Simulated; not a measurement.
# Te2Mo monolayer (2H): the cell at rest

Aim: bring Te2Mo monolayer (2H) to small forces and stress, as phonons need.

Main program and level: unnamed code; DFT PBEsol, scalar-relativistic, plane waves, PAW.

## Step 1: The structure

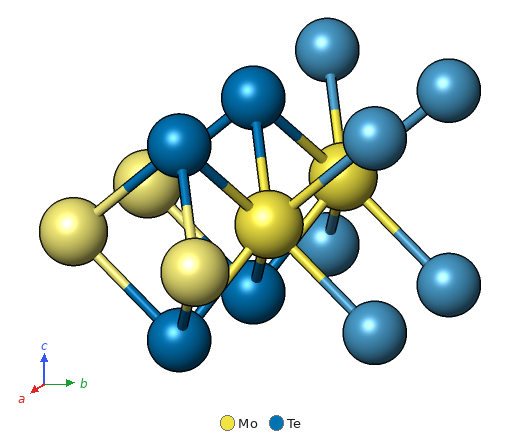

Start, viewed slightly off an axis; molybdenum yellow, tellurium blue. 2×1×1 cells are drawn. Some periodic images of atoms are drawn too.

The cell holds 3 atoms: 1 Mo and 2 Te. Cell: a = 3.530 Å, b = 3.530 Å, c = 20.000 Å, α = 90.0°, β = 90.0°, γ = 120.0°. Vacuum lies along c.

## Step 2: A coarse first look

First a cheap look: the gap decides the mesh and the occupations, the pressure tells how far the cell has to move.

The program solves this slab on a cell height of its own, 31.0 Å, in place of the one typed.

File input.yaml:

```yaml
crystal:
  lattice:
    - [3.53, 0.0, 0.0]
    - [-1.765, 3.05707, 0.0]
    - [0.0, 0.0, 20.0]
  atoms:
    - { symbol: Mo, position: [0.333333, 0.666667, 0.5] }
    - { symbol: Te, position: [0.666667, 0.333333, 0.59] }
    - { symbol: Te, position: [0.666667, 0.333333, 0.41] }
  periodic: [true, true, false]
kpoints:
  mp_grid: { grid: [6, 6, 1] }
hamiltonian:
  xc: pbesol
scf:
  occupations: { method: gaussian, width: 0.1 }
output:
  forces: true
  stress: true
  eigenvalues: true
```

Run with:

```
$ dft run input.yaml --threads 8 --pin off --max-ram 14336MiB --backend cpu --events-out ev --progress --plain --runs-dir out
```

Numbers of over 12 decimals in the logs are rounded to 6 here.

What it wrote:

```text
[...]
k-point 1: bands = [... 19 lower, -6.2969, -6.2582, -5.7555, -5.5129, -2.9485, -2.7294, -2.2166, -1.5441, ... 1 higher]
  k-point 2: bands = [... 19 lower, -6.9531, -6.3918, -5.9263, -5.6078, -3.4524, -3.1656, -2.2612, -1.2714, ... 1 higher]
  k-point 6: bands = [... 19 lower, -7.9086, -7.8722, -6.6719, -4.9504, -3.8341, -3.0604, -2.3631, -0.8169, ... 1 higher]
  ° read free of the cell's end (the report's vacuum.weakly_bound_levels)
[key lines of the parts left out:]
SCF converged after 8 iterations
Free energy (F): -18701.263998 eV
Fermi energy:    -4.392285 eV
P = ½ c Tr σ = -1.5064 N/m
```

The job ended after 0.98 s (8 threads of Arm Neoverse V2, shared host; peak memory 0.69 GiB; 6 s of CPU time).

A gap read on the k-mesh alone can miss the band edges.

This step gave:

```yaml
gap_on_the_k_mesh: 1.116 eV
direct_gap_on_mesh: 1.116 eV
area_per_atom: 3.597 Å²
```

The coarse mesh shows a gap of 1.12 eV.

## Step 3: Relaxation

Harmonic phonons are second derivatives at a point where the forces vanish, and they are wanted at zero stress, so atoms and cell are relaxed first.

The program solves this slab on a cell height of its own, 31.0 Å, in place of the one typed.

input.yaml, the sections that differ from step 2:

```yaml
kpoints:
  mp_grid: { grid: [9, 9, 1] }
scf:
  occupations: { method: gaussian, width: 0.02 }
output:
  forces: true
  stress: true
  eigenvalues: true
  write_density: true
  write_potential: true
  elf: true
  volumetric_format: npy
relax:
  adjacent_minimum: "off"
  f_tol: 0.005
  max_steps: 80
  cell: { stress_2d_tol: 0.02 }
# crystal, hamiltonian: as in step 2
```

What it wrote:

```text
[...]
Crystal: 3 atoms, lattice volume = 334.535 Å³
Basis set: ecut = 420 eV, 6481 PW (Γ), exchange–correlation on 48×48×432 points (8 copies of the dense FFT grid, shifted against one another)
Bands: 28, of which v1, the nominal top of the filled ones, is band 23 counted from 1 (22 counted from 0)
Symmetry: 12 space group operations
[...]
k-points: 12 of 81 (time reversal used)
[...]
SCF iter   1: F=—  HF=-18701.263314 eV  |F-HF|=—  |Δ(HF+E_count)|=         —  Δρ=2.68e-3  dr2=1.27e-2  ethr=1.77e-3  ⟨swp⟩=17.5  Hψ=2639  notcnv=0
[...]
SCF iter   9: F=-18701.265775 eV  HF=-18701.265775 eV  |F-HF|=1.53e-10  |Δ(HF+E_count)|=   1.42e-8  Δρ=9.04e-7  dr2=2.42e-9  ethr=3.08e-11  ⟨swp⟩=10.7  Hψ=2421  notcnv=0
SCF 1 converged in 9 iterations: F = -18701.265775 eV  dr2 = 2.42e-9
[...]
relax step   1: F+E_penalty+E_count = -18701.26577475 eV  Δ(F+E_penalty+E_count) = +0.000e0 eV  max|allowed force component| = 1.590e-1 eV/Å  Δτ_max = 0.0000 Å  P = -1.500 N/m  Ω = 334.535 Å³  fix = [c, alpha, beta]  reactions: c -0.000 N/m  (9 SCF iters, dr2 threshold 1.00e-7 eV, accepted)
Crystal: 3 atoms, lattice volume = 325.721 Å³
Basis set: ecut = 420 eV, 6361 PW (Γ), exchange–correlation on 48×48×432 points (8 copies of the dense FFT grid, shifted against one another)
[...]
iter 1 solved again at ethr=4.69e-5 eV; its pass at ethr=3.10e-3 eV (dr2=2.16e-2 eV) is discarded
[...]
SCF iter   7: F=-18701.266929 eV  HF=-18701.266929 eV  |F-HF|=6.76e-8  |Δ(HF+E_count)|=   7.86e-7  Δρ=4.77e-6  dr2=8.44e-8  ethr=6.52e-10  ⟨swp⟩=12.4  Hψ=3057  notcnv=0
SCF 2 converged in 7 iterations: F = -18701.266929 eV  dr2 = 8.44e-8
relax step   2: F+E_penalty+E_count = -18701.26692916 eV  Δ(F+E_penalty+E_count) = -1.154e-3 eV  max|allowed force component| = 3.778e-1 eV/Å  Δτ_max = 0.0194 Å  P = +1.032 N/m  Ω = 325.721 Å³  energy of the carried Pulay correction = +3.722e-4 eV  fix = [c, alpha, beta]  reactions: c +0.000 N/m  (7 SCF iters, dr2 threshold 3.00e-7 eV, accepted)
Crystal: 3 atoms, lattice volume = 324.975 Å³
Basis set: ecut = 420 eV, 6337 PW (Γ), exchange–correlation on 48×48×432 points (8 copies of the dense FFT grid, shifted against one another)
[...]
SCF iter   6: F=-18701.275501 eV  HF=-18701.275501 eV  |F-HF|=5.39e-8  |Δ(HF+E_count)|=   1.89e-8  Δρ=6.23e-6  dr2=2.39e-7  ethr=6.52e-10  ⟨swp⟩=16.8  Hψ=3776  notcnv=0
SCF 3 converged in 6 iterations: F = -18701.275501 eV  dr2 = 2.39e-7
relax step   3: F+E_penalty+E_count = -18701.27550137 eV  Δ(F+E_penalty+E_count) = -8.572e-3 eV  max|allowed force component| = 9.484e-2 eV/Å  Δτ_max = 0.0342 Å  P = +0.180 N/m  Ω = 324.975 Å³  energy of the carried Pulay correction = +4.042e-4 eV  fix = [c, alpha, beta]  reactions: c +0.000 N/m  (6 SCF iters, dr2 threshold 3.00e-7 eV, accepted)
[...]
relax step   4: F+E_penalty+E_count = -18701.27682606 eV  Δ(F+E_penalty+E_count) = -1.325e-3 eV  max|allowed force component| = 4.514e-3 eV/Å  Δτ_max = 0.0119 Å  P = -0.083 N/m  Ω = 327.603 Å³  energy of the carried Pulay correction = +2.919e-4 eV  fix = [c, alpha, beta]  reactions: c -0.000 N/m  (6 SCF iters, dr2 threshold 3.00e-7 eV, accepted)
[...]
relax step   5: F+E_penalty+E_count = -18701.27687895 eV  Δ(F+E_penalty+E_count) = -5.289e-5 eV  max|allowed force component| = 4.016e-4 eV/Å  Δτ_max = 0.0006 Å  P = +0.001 N/m  Ω = 327.162 Å³  energy of the carried Pulay correction = +3.107e-4 eV  fix = [c, alpha, beta]  reactions: c +0.000 N/m  (6 SCF iters, dr2 threshold 9.38e-9 eV, accepted)
[...]
SCF iter   7: F=-18701.276563 eV  HF=-18701.276563 eV  |F-HF|=1.31e-10  |Δ(HF+E_count)|=    0.00e0  Δρ=1.24e-8  dr2=5.88e-13  ethr=1.00e-12  ⟨swp⟩=11.2  Hψ=2147  notcnv=0
SCF 6 converged in 7 iterations: F = -18701.276563 eV  dr2 = 5.88e-13
relax step   6: F+E_penalty+E_count = -18701.27656310 eV  Δ(F+E_penalty+E_count) = +3.159e-4 eV  max|allowed force component| = 4.590e-4 eV/Å  Δτ_max = 0.0000 Å  P = +0.002 N/m  Ω = 327.162 Å³  fix = [c, alpha, beta]  reactions: c +0.000 N/m  stress off target by 1.90e-3 N/m on what of the cell is left free  SCF on the basis re-selected at this cell (its energy is not comparable with the rows above)  (7 SCF iters)
basis re-selected at this cell: Δ(F+E_penalty+E_count) = +3.159e-4 eV, ΔP = +0.000 N/m vs the last step (what re-selecting the basis moved, of the pressure what is left beyond the Pulay correction that the steps carried, after the strain that the cell walked since its last selection, with what the two solves' SCF thresholds leave and, on support functions, any second-order correction that the steps lacked; it is no m [...]
SCF converged after 7 iterations
Free energy (F): -18701.276563 eV
[...]
Internal energy: -18701.276563 eV  (E = F + TS)
E sigma→0 (E₀):  -18701.276563 eV
Fermi energy:    -4.324944 eV
[...]
--- Forces (eV/Å), atoms counted from 1 ---
  atom   1  Mo     0.00000000     0.00000000     0.00000000
  atom   2  Te    -0.00000000    -0.00000000     0.00045895
  atom   3  Te    -0.00000000    -0.00000000    -0.00045895
  max |Σ_I F_I| component: 2.78e-17 eV/Å
--- 2D stress c σ (N/m, compression-positive) ---
        0.001896       0.000000       0.000000
        0.000000       0.001896       0.000000
        0.000000       0.000000       0.000000
  P = ½ c Tr σ = 0.0019 N/m
--- Band table (eV; the first three rows and the last of 12) ---
  k-point 0: bands = [... 19 lower, -6.5580, -5.7535, -5.7535, -5.4938, -1.6538 (-1.6538°), -1.6538 (-1.6538°), -1.3569, -1.3569, ... 1 higher]
  k-point 1: bands = [... 19 lower, -6.4097, -5.9797, -5.6660, -5.5022, -2.3014, -2.2820, -1.7317 (-1.7317°), -1.5183, ... 1 higher]
  k-point 2: bands = [... 19 lower, -6.4678, -6.0108, -5.9743, -5.6877, -3.2907, -2.6776, -2.4605, -1.2865, ... 1 higher]
  k-point 11: bands = [... 19 lower, -7.9784, -7.8625, -6.7000, -4.9266, -3.7233, -3.0731, -2.2470, -0.6528, ... 1 higher]
  ° read free of the cell's end (the report's vacuum.weakly_bound_levels)
--- Relaxed structure (5 steps of the walk, 5 accepted, 1 SCFs on fresh bases) ---
  F+E_penalty+E_count = -18701.27656310 eV   max|allowed force component| = 4.590e-4 eV/Å   (the final SCF, on the basis selected at the relaxed cell)
  cell:  # Å, volume = 327.1624 Å³
    - [3.490885, 0, 0]
    - [-1.745442, 3.023195, 0]
    - [0, 0, 31.0]
  atoms:
    - { symbol: Mo, position: [0.333333, 0.666667, 0.322581] }
    - { symbol: Te, position: [0.666667, 0.333333, 0.380756] }
    - { symbol: Te, position: [0.666667, 0.333333, 0.264406] }
```

Run time: 10 s. Hardware: 8 threads; peak memory 0.87 GiB; 76 s of CPU time.

The steps of the relaxation:

| step | energy less that of the first step (eV) | largest force component (eV/Å) | volume (Å³) |
| --- | --- | --- | --- |
| 1 | 0.0000 | 0.1590 | 334.54 |
| 2 | -0.0012 | 0.3778 | 325.72 |
| 3 | -0.0097 | 0.0948 | 324.98 |
| 4 | -0.0111 | 0.0045 | 327.60 |
| 5 | -0.0111 | 0.0004 | 327.16 |
| 6* | -0.0108 | 0.0005 | 327.16 |

Relaxation steps marked * repeat the geometry before them on a plane-wave basis chosen anew for their cell, so energy and pressure can jump there.

The run keeps the 12 symmetry operations that it works with, so distortions that break them were not tested.

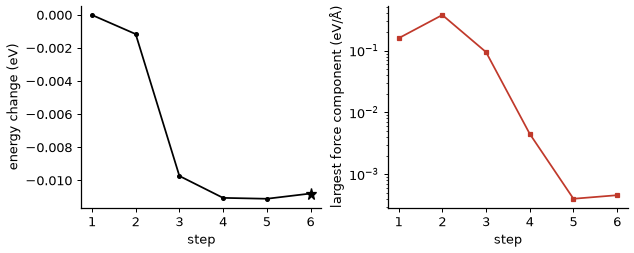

Energy and largest force along the relaxation. Stars mark steps on a basis chosen anew.

| cell as run | before | after | change |
| --- | --- | --- | --- |
| a (Å) | 3.530 | 3.491 | -1.1 % |
| b (Å) | 3.530 | 3.491 | -1.1 % |

The relaxed structure:

```cif
data_structure
_symmetry_space_group_name_H-M 'P 1'
_symmetry_Int_Tables_number 1
_cell_length_a 3.4909
_cell_length_b 3.4909
_cell_length_c 31.0000
_cell_angle_alpha 90.000
_cell_angle_beta 90.000
_cell_angle_gamma 120.000
_cell_volume 327.16
loop_
_atom_site_label
_atom_site_type_symbol
_atom_site_fract_x
_atom_site_fract_y
_atom_site_fract_z
_atom_site_occupancy
Mo1 Mo 0.33333 0.66667 0.32258 1
Te2 Te 0.66667 0.33333 0.38076 1
Te3 Te 0.66667 0.33333 0.26441 1
```

Numbers from this step:

- gap on the k-mesh: 1.203 eV
- direct gap on mesh: 1.203 eV
- area per atom: 3.518 Å²

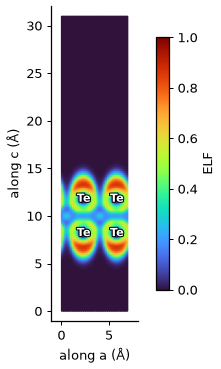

ELF in the ac plane at fractional y = 0.333, with atoms of Te within 0.2 Å of it. It is the smooth field of the valence electrons, not physical close to the nuclei.

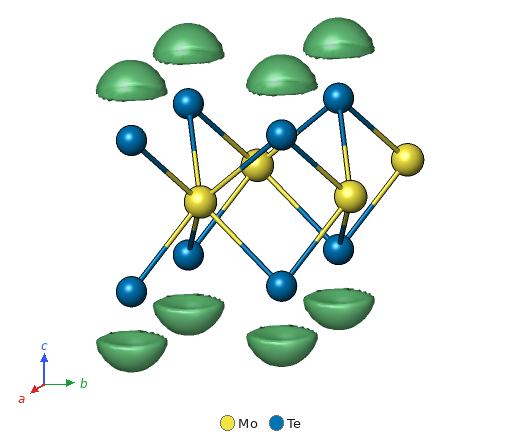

Surface of ELF = 0.79. 2×2×1 cells are drawn.

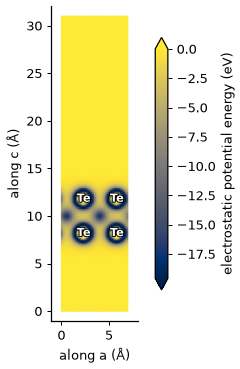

Electrostatic potential energy in the ac plane at fractional y = 0.333, with atoms of Te within 0.2 Å of it. With pseudopotentials it is smooth inside the atoms' cores, unlike the true potential.

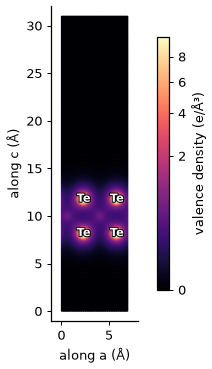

Valence density in the ac plane at fractional y = 0.333, with atoms of Te within 0.2 Å of it. It is the smooth field of the valence electrons, not physical close to the nuclei. The colour scale is stretched toward low values.

The cell shrank by 1.1 % in its periodic edges.

## Step 4: Relaxing to small forces for the phonons

Phonons need a cell at rest on their own settings, so the relaxation is repeated with tight tolerances on forces and stress on the k mesh and occupations of the first response run.

input.yaml, the sections that differ from step 3:

```yaml
crystal:
  lattice:
    - [3.4908847574, 0.0, 0.0]
    - [-1.7454423787, 3.0231948816, 0.0]
    - [0.0, 0.0, 31.0]
  atoms:
    - { symbol: Mo, position: [0.3333333333, 0.6666666667, 0.3225806452] }
    - { symbol: Te, position: [0.6666666667, 0.3333333333, 0.3807555727] }
    - { symbol: Te, position: [0.6666666667, 0.3333333333, 0.2644057176] }
  periodic: [true, true, false]
kpoints:
  mp_grid: { grid: [12, 12, 1] }
scf:
  occupations: { method: fixed }
relax:
  adjacent_minimum: "off"
  f_tol: 0.001
  max_steps: 60
  cell: { stress_2d_tol: 0.002 }
# hamiltonian, output: as in step 3
```

What it wrote:

```text
[...]
Crystal: 3 atoms, lattice volume = 327.162 Å³
Basis set: ecut = 420 eV, 6373 PW (Γ), exchange–correlation on 48×48×432 points (8 copies of the dense FFT grid, shifted against one another)
Bands: 28, of which v1, the nominal top of the filled ones, is band 23 counted from 1 (22 counted from 0)
[... 1 set-up line as in the run before ...]
[...]
° read free of the cell's end (the report's vacuum.weakly_bound_levels)
--- Relaxed structure (2 steps of the walk, 2 accepted, 1 SCFs on fresh bases) ---
[...]
cell:  # Å, volume = 327.1885 Å³
    - [3.491024, 0, 0]
    - [-1.745512, 3.023315, 0]
    - [0, 0, 31.0]
  atoms:
    - { symbol: Mo, position: [0.333333, 0.666667, 0.322581] }
    - { symbol: Te, position: [0.666667, 0.333333, 0.380755] }
    - { symbol: Te, position: [0.666667, 0.333333, 0.264406] }
[key lines of the parts left out:]
SCF converged after 8 iterations
Free energy (F): -18701.276514 eV
Fermi energy:    -4.926740 eV
P = ½ c Tr σ = -0.0016 N/m
```

The job ended after 8.1 s (8 threads; peak memory 0.87 GiB; 59 s of CPU time).

Little changed from the start: no atom moved by 0.005 Å and no cell edge by 0.1 %.

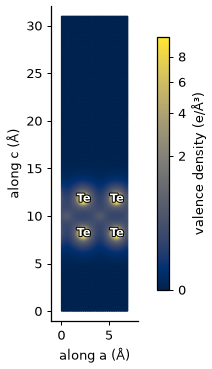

Valence density in the ac plane at fractional y = 0.333, with atoms of Te within 0.2 Å of it. It is the smooth field of the valence electrons, not physical close to the nuclei. The colour scale is stretched toward low values.

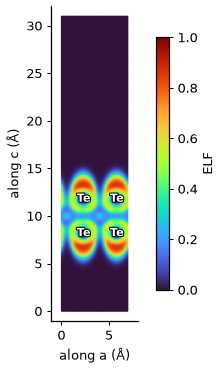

ELF in the ac plane at fractional y = 0.333, with atoms of Te within 0.2 Å of it. It is the smooth field of the valence electrons, not physical close to the nuclei.

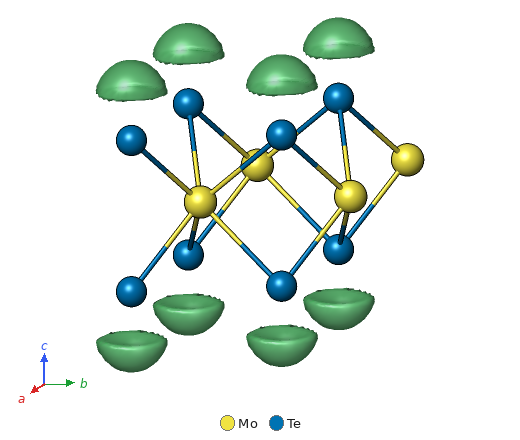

Surface of ELF = 0.79. 2×2×1 cells are drawn.

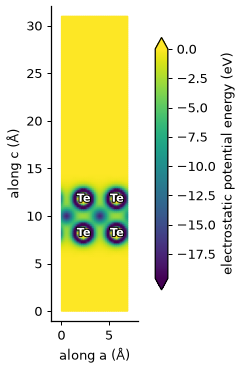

Electrostatic potential energy in the ac plane at fractional y = 0.333, with atoms of Te within 0.2 Å of it. With pseudopotentials it is smooth inside the atoms' cores, unlike the true potential.

The largest force component left is 0.30 meV/Å, within the tolerances set.

## Step 5: What came out

```json
{
  "space group after relaxation (within 0.01 Å)": "P-6m2",
  "lattice constant a": "3.491 Å",
  "lattice constant b": "3.491 Å",
  "area per atom": "3.52 Å²",
  "gap on the k-mesh": "1.20 eV"
}
```

**Reading.** The largest force component left is 0.30 meV/Å, within the tolerances set. The relaxation keeps the symmetry of its start, so it says nothing on stability against lower symmetry. Spin-orbit coupling is left out, which can matter for the heavy elements here. The starting cell was built on a prototype and not taken from a measurement.

[Logs are printed without paths, hosts, clocks, repeated set-up lines and the standing remarks that a program may print on its own settings, such as how far it seeks lower states.]

[Hosts, paths, dates, database ids (printed as entryN), source tags and the programs' standing remarks are cut or masked in the printed files.]
